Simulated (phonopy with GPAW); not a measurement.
# Atomic motion in the optical modes of SiGe

A single layer of SiGe with a hexagonal cell, 0.6 Å from its lowest to its highest nuclei; a = 3.885 Å in the plane. The arrows show how the atoms move in two of the vibrations at the zone centre; half a period later all arrows turn round. Modes computed with LDA in GPAW and phonopy by finite displacements in a 1 × 1 × 1 supercell.

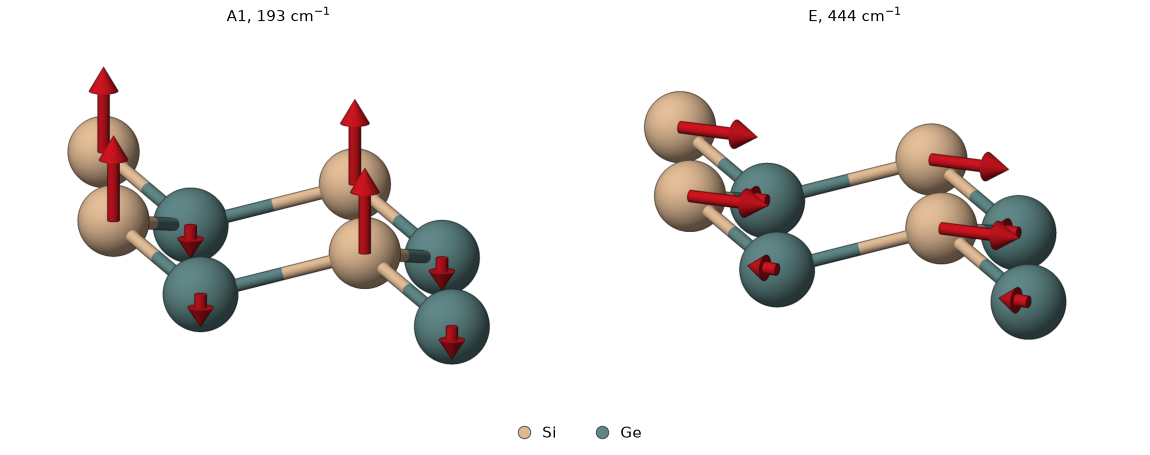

- The A1 mode at 193 cm⁻¹: the Si and Ge atoms move against each other, Si 2.6 times as far as Ge, the inverse of their mass ratio.
- The E mode at 444 cm⁻¹ is twofold, so the motion can also point elsewhere; in it the Si and Ge atoms move against each other, Si 2.6 times as far as Ge, the inverse of their mass ratio.

Run time: 4 min on 2 MPI ranks of Arm Neoverse V2, shared host (GPAW, forces on displaced supercells, LDA, SiGe, 2 atoms, k-mesh 12×12×1, supercell 1×1×1).
